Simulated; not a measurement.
# The potential across 2H-MoS₂ under 2H-WS₂

2H-MoS₂ under 2H-WS₂ between vacuum on both sides (PBE-D3(BJ), 18 × 18 k-points in the plane). The curve is the electrostatic potential energy of an electron, averaged over planes parallel to the surface; zero is the valence edge.

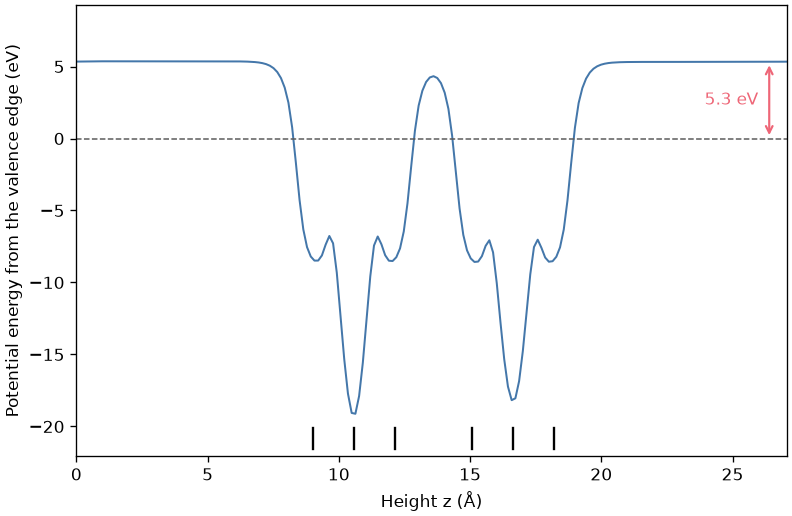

Away from the layers the potential is flat, and its height above the valence edge is the ionisation energy: 5.3 eV on the upper face and 5.4 eV on the lower one. The ticks at the foot mark the six atomic layers, 9.2 Å from the first to the last. Near the atoms the curve depends on how their cores are smoothed; only its flat parts count here. PBE puts the valence edge too high as a rule, so measured ionisation energies tend to be larger. Both sheets share one cell in the plane, so at least one of them is strained.

Unless a measurement is named, the values are calculated.

The run (SCF, bands and DOS, PBE-D3(BJ), MoWS4, 6 atoms, k-mesh 18×18×1, cutoff 420 eV) took 59 s on 2 threads of Intel Xeon at 2.50GHz (Skylake/Cascade Lake), shared host.
